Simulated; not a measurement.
Input of the run:

```
crystal:
  lattice:
    - [-0.005155, 5.896443, 5.849769]
    - [5.90203, 0.099972, 5.744642]
    - [5.905061, 5.794347, 0.096941]
  atoms:
    - { symbol: Mn, position: [0.996666, 0.981467, 0.007405] }
    - { symbol: Mn, position: [0.250798, 0.237432, 0.243307] }
    - { symbol: Se, position: [0.395668, 0.358587, 0.380336] }
    - { symbol: Se, position: [0.39073, 0.8592, 0.867685] }
    - { symbol: Se, position: [0.377718, 0.357641, 0.878811] }
    - { symbol: Se, position: [0.8745, 0.406649, 0.854184] }
    - { symbol: Se, position: [0.884164, 0.371693, 0.367713] }
    - { symbol: Se, position: [0.898896, 0.851957, 0.879501] }
    - { symbol: Se, position: [0.36926, 0.868012, 0.39127] }
    - { symbol: Se, position: [0.866182, 0.854988, 0.378801] }
    - { symbol: Lu, position: [0.639066, 0.609449, 0.621455] }
    - { symbol: Lu, position: [0.122681, 0.636292, 0.597963] }
    - { symbol: Lu, position: [0.627345, 0.634051, 0.12047] }
    - { symbol: Lu, position: [0.62132, 0.122108, 0.643083] }
kpoints:
  mp_grid: { grid: [3, 3, 3], shift: [0.5, 0.5, 0.5] }
magnetization:
  spin_polarized: false
scf:
  occupations: { method: fermi_dirac }
  lower_state_search: "off"
  max_iter: 200
hamiltonian:
  pseudopotentials: { kind: paw }
  xc: blyp
basis:
  ecutwfc: 420
  fft_grid_basis: typed
output:
  forces: true
  stress: true
  eigenvalues: true
  bader: true
  populations: true
  elf: true
  write_potential: true
  volumetric_format: npy
  dos:
    e_range: [-12, 8]
    de: 0.05
    projected: { site_lists: { Lu: [Lu], Mn: [Mn], Se: [Se] } }
checkpoint:
  read: saved_state
```

What does the calculation give for the electronic structure?

It is a metal. The density of states at the Fermi level is about 24 per eV and cell (mean within 0.25 eV), or 1.7 per atom. By projected weight, the states within 0.3 eV of the Fermi level are Mn 3d (80 %). Over the range shown, the centre of the Lu 4f weight lies 5.6 eV below the Fermi level, and the shell is essentially full.

The run has no spin polarisation, so a magnetic state may lie lower. The structure was built from a prototype or by substitution, so it need not be a known phase. The atoms aren't at rest in this cell (largest force 1.3 eV/Å), so the relaxed material can differ. Spin-orbit coupling is left out, which matters for Lu.

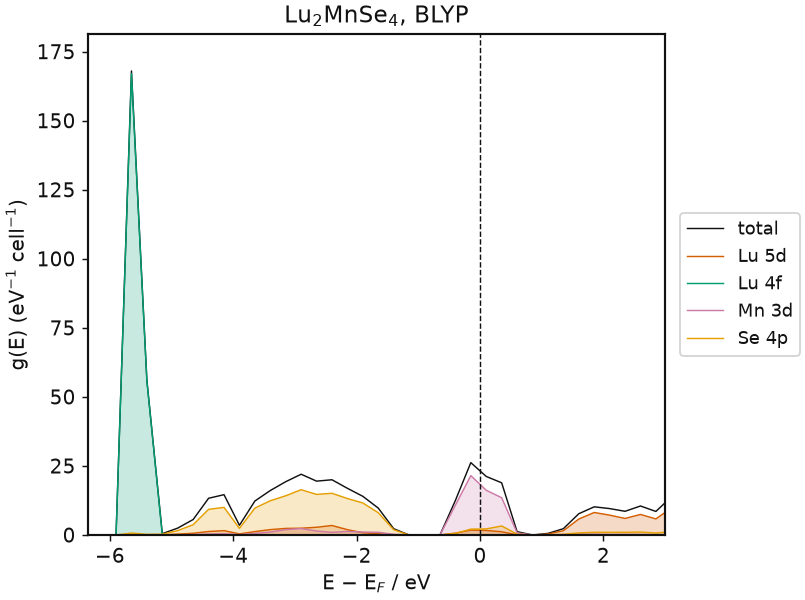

Density of states. Energies are counted from the Fermi level. The partial curves are projected on Löwdin-orthogonalised atomic shells.

Run time: the calculation behind this (14 atoms in its input) took 5.5 min on 2 threads (processor not recorded). The program was a development build.
